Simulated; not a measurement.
# C₄H₁₂FNSi: what the fields show

```xyz
19

C    -2.3423    1.7096   -0.5866
C    -1.2583    0.7433   -1.0673
C    -0.1717    1.4670   -1.8649
C    -0.6294   -0.0328    0.1055
F    -3.2077   -2.3103   -0.8069
N    -1.5618   -0.8196    0.9031
Si   -2.1593   -2.3603    0.4513
H    -2.8039    2.2435   -1.4320
H    -3.1451    1.1764   -0.0547
H    -1.9206    2.4676    0.0970
H    -1.7396   -0.0040   -1.7248
H    -0.5960    1.9882   -2.7373
H     0.3376    2.2226   -1.2420
H     0.5953    0.7659   -2.2326
H     0.1417   -0.7143   -0.2947
H    -0.0956    0.6773    0.7638
H    -2.1099   -0.2723    1.5597
H    -2.9032   -2.9209    1.6061
H    -1.0267   -3.2002   -0.0111
```

Geometry: B3LYP-D3(BJ)/def2-SVP.

Level of theory: isolated molecule in a Gaussian basis; Kohn-Sham density functional theory, functional PBE0.

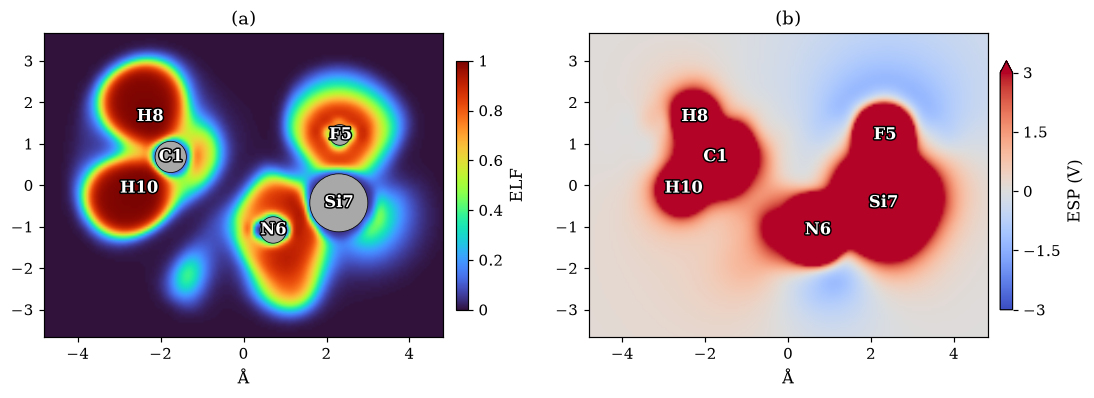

Figure 1. (a) electron localisation function; (b) molecular electrostatic potential on the plane of atoms F5, Si7 and N6. Grey discs cover the atomic cores in the ELF map.

Describe what can be read from this map.

- The plane passes through C, F, N, Si and H nuclei.
- Si–F (1.64 Å): the ELF peaks at about 0.85 in the valence shell of F, 0.6 Å from its nucleus, and is about 0.40 at the midpoint.
- Si–N (1.71 Å): the ELF peaks at about 0.90 between the atoms; a shared but strongly polarised pair.
- C–H (1.10 Å): the ELF climbs to about 1 towards the hydrogen, as it does in any bond to H: a covalent bond by its length.
- The ELF also peaks beside N6 and F5, away from the bonds: lone-pair regions.
- In this plane, outside the dense part of the molecule, the potential is most negative (−1.3 V) near F5.

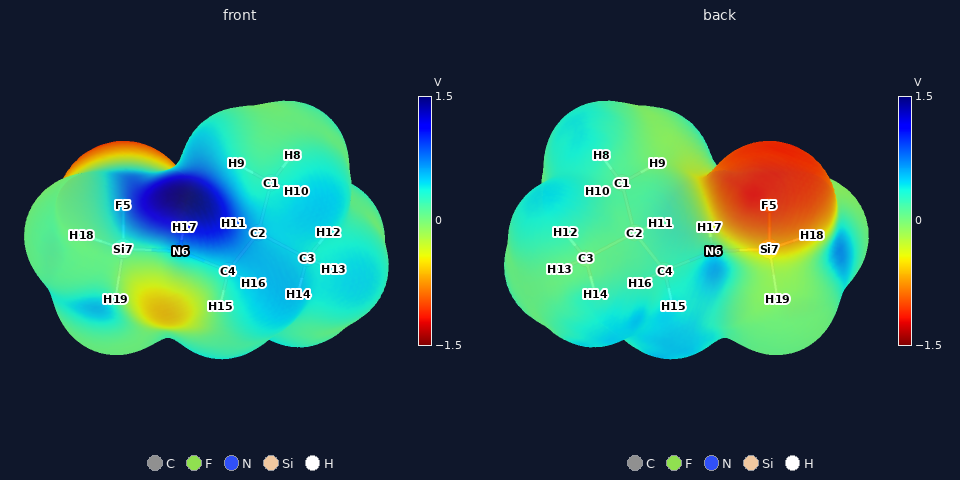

Figure 2. The electrostatic potential painted on the density surface at 0.001 e/bohr³, seen from the front and from behind; the colour scale runs from red (negative) to blue (positive).

Which sites attract a positive test charge, and which a negative one?

A positive charge is drawn to the negative regions and a negative charge to the positive ones. The most negative region (about −1.1 V, or −25 kcal/mol for a unit charge) lies over F5, the most positive (about +1.4 V, or +32 kcal/mol for a unit charge) over H17.

What dipole moment does the calculation give?

Its dipole moment is 1.89 D.

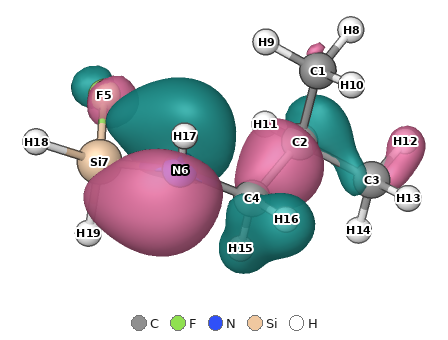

Figure 3. The HOMO at ±0.1 Å⁻³ᐟ² (teal and pink are the two phases), seen at a tilt.

What is the character of this orbital?

Its weight (Hirshfeld) is mainly on N6 (about 55 %), C4 (about 10 %) and C2 (about 10 %). Its energy is −7.30 eV.

Cost: the run behind this (19 atoms in its input) needed 8.7 s of wall time on 4 threads of Arm Neoverse V1. Command: `dft run input.yaml --threads 4 --pin off --max-ram 7830MiB --events-out events.jsonl --progress --plain --runs-dir runs`. The host was shared, and the program was a development build.
